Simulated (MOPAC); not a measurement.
# AM1 (COSMO ethanol) run of [MoNF5]3− ([MoNF5]3-)

Aim: the energy difference between two shapes of [MoNF5]3− ([MoNF5]3-) at AM1 (COSMO ethanol), from 2 runs. Input form: an ASE script.

The calculation is run with MOPAC 23.2.5.

8 further runs of the same task are left out: 3 that didn't finish, 5 set aside as unsound or not needed.

## 1. The molecule

[MoNF5]3− has 7 atoms, charge -3, and is taken as a doublet. As SMILES, `[N]#[Mo-3]([F])([F])([F])([F])[F]`. The shape comes from GFN2-xTB, which is rough for such elements, and wasn't checked as a minimum.

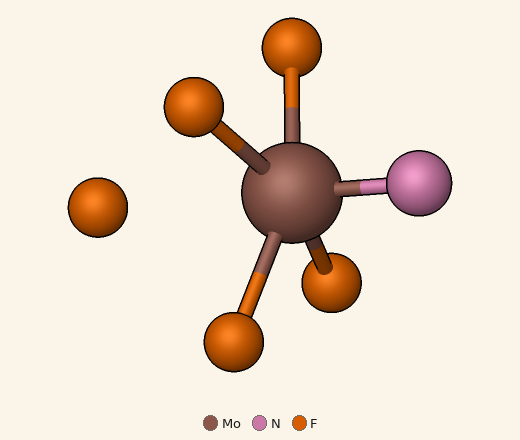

The structure, seen from a chosen angle (molybdenum brown, nitrogen pink, fluorine orange).

## 2. The energy at AM1 (COSMO ethanol)

mol.xyz

```xyz
7

Mo    -0.003050    -0.001270     0.356400
N     -0.020850    -0.010620     2.070220
F      0.018700     0.013120    -2.265310
F      2.089110     0.006680    -0.018890
F     -2.086930    -0.007100    -0.060150
F     -0.003200     2.085330    -0.030320
F      0.006230    -2.086140    -0.051950
```

job.py

```python
from ase.calculators.mopac import MOPAC
from ase.io import read

molecule = read("mol.xyz")
pm = MOPAC(label="job", method="AM1", task="1SCF GRADIENTS ITRY=400 CAMP-KING EPS=24.9 PL SHIFT=1 THREADS=1 AUX(PRECISION=6) UHF DOUBLET", charge=-3)
molecule.calc = pm
epot = molecule.get_potential_energy()
print(f"heat of formation: {epot:.6f} eV")
print("forces (eV/A):")
for sym, f in zip(molecule.get_chemical_symbols(), molecule.get_forces()):
    print(f"{sym:2s} {f[0]:10.5f} {f[1]:10.5f} {f[2]:10.5f}")
```

The run is started by

```sh
$ export ASE_MOPAC_COMMAND="mopac PREFIX.mop > /dev/null 2>&1"
$ python job.py
```

Output:

```text
heat of formation: -19.908737 eV
forces (eV/A):
Mo    0.02468    0.00421   -2.68848
N     0.03503    0.01991   -3.06258
F    -0.01973   -0.01327    2.44339
F    -3.90109   -0.01274    0.79131
F     3.88700    0.01466    0.86115
F    -0.00406   -3.87993    0.80955
F    -0.02183    3.86717    0.84566
```

The calculator wrote job.mop:

```
AM1 1SCF GRADIENTS ITRY=400 CAMP-KING EPS=24.9 PL SHIFT=1 THREADS=1 AUX(PRECISION=6) UHF DOUBLET DISP RELSCF=0.0001 CHARGE=-3 
Title: ASE calculation

 Mo -0.00305 1 -0.00127 1 0.3564 1
 N  -0.02085 1 -0.01062 1 2.07022 1
 F  0.0187 1 0.01312 1 -2.26531 1
 F  2.08911 1 0.00668 1 -0.01889 1
 F  -2.08693 1 -0.0071 1 -0.06015 1
 F  -0.0032 1 2.08533 1 -0.03032 1
 F  0.00623 1 -2.08614 1 -0.05195 1
```

Run time: 1.3 s. Hardware: 1 thread of Arm Neoverse N1, shared host.

## 3. The distorted shape

mol.xyz

```xyz
7

Mo    -0.021508     0.001023     0.364639
N     -0.009975    -0.018947     2.075106
F     -0.003115     0.022939    -2.282180
F      2.079849    -0.016452    -0.024515
F     -2.090000     0.000726    -0.084440
F     -0.022911     2.074757    -0.019921
F      0.013986    -2.070378    -0.050560
```

job.py

```python
from ase.calculators.mopac import MOPAC
from ase.io import read

atoms = read("mol.xyz")
calc = MOPAC(label="job", method="AM1", task="1SCF GRADIENTS ITRY=400 SHIFT=1 PL EPS=24.9 CAMP-KING THREADS=1 AUX(PRECISION=6) UHF DOUBLET", charge=-3)
atoms.calc = calc
epot = atoms.get_potential_energy()
print("E =", round(epot, 6), "eV")
print("forces (eV/A):")
for sym, f in zip(atoms.get_chemical_symbols(), atoms.get_forces()):
    print(f"{sym:2s} {f[0]:10.5f} {f[1]:10.5f} {f[2]:10.5f}")
```

The run is started by

```sh
$ export ASE_MOPAC_COMMAND="mopac PREFIX.mop > /dev/null 2>&1"
$ python job.py
```

Output:

```text
E = -19.928104 eV
forces (eV/A):
Mo    0.44015   -0.12727   -2.83992
N    -0.14505    0.06312   -2.93198
F    -0.01046   -0.01725    2.35714
F    -4.01088    0.06832    0.81165
F     3.82194   -0.00029    1.00431
F     0.00117   -3.72011    0.77938
F    -0.09687    3.73349    0.81942
```

The calculator wrote job.mop:

```
AM1 1SCF GRADIENTS ITRY=400 SHIFT=1 PL EPS=24.9 CAMP-KING THREADS=1 AUX(PRECISION=6) UHF DOUBLET DISP RELSCF=0.0001 CHARGE=-3 
Title: ASE calculation

 Mo -0.021508 1 0.001023 1 0.364639 1
 N  -0.009975 1 -0.018947 1 2.075106 1
 F  -0.003115 1 0.022939 1 -2.28218 1
 F  2.079849 1 -0.016452 1 -0.024515 1
 F  -2.09 1 0.000726 1 -0.08444 1
 F  -0.022911 1 2.074757 1 -0.019921 1
 F  0.013986 1 -2.070378 1 -0.05056 1
```

Wall time 1.3 s (1 thread of Arm Neoverse N1, shared host).

## 4. What came out

At AM1 (COSMO ethanol):

| quantity | value |
| --- | --- |
| first shape: total energy | -104.26425 Eh |
| first shape: HOMO energy (over α and β) | -7.78 eV |
| first shape: heat of formation at this unrelaxed shape | -459.1 kcal/mol |
| first shape: ⟨S²⟩ | 0.913 |
| first shape: largest force on an atom | 3.981 eV/Å |
| distorted shape: total energy | -104.26496 Eh |
| distorted shape: HOMO energy (over α and β) | -7.76 eV |
| distorted shape: heat of formation at this unrelaxed shape | -459.6 kcal/mol |
| distorted shape: ⟨S²⟩ | 0.896 |
| distorted shape: largest force on an atom | 4.093 eV/Å |
| energy change with the atoms displaced | -0.019 eV |

What this shows: With the atoms displaced the energy falls by 0.02 eV (1.9 kJ/mol). The first shape isn't relaxed at this level, so the change isn't measured from a minimum. The largest force (first shape) is 3.98 eV/Å: the shape isn't a stationary point for this species at this level. ⟨S²⟩ (first shape) is 0.91 where a pure doublet has 0.75: the reference is spin-contaminated. ⟨S²⟩ (distorted shape) is 0.90 where a pure doublet has 0.75: the reference is spin-contaminated.
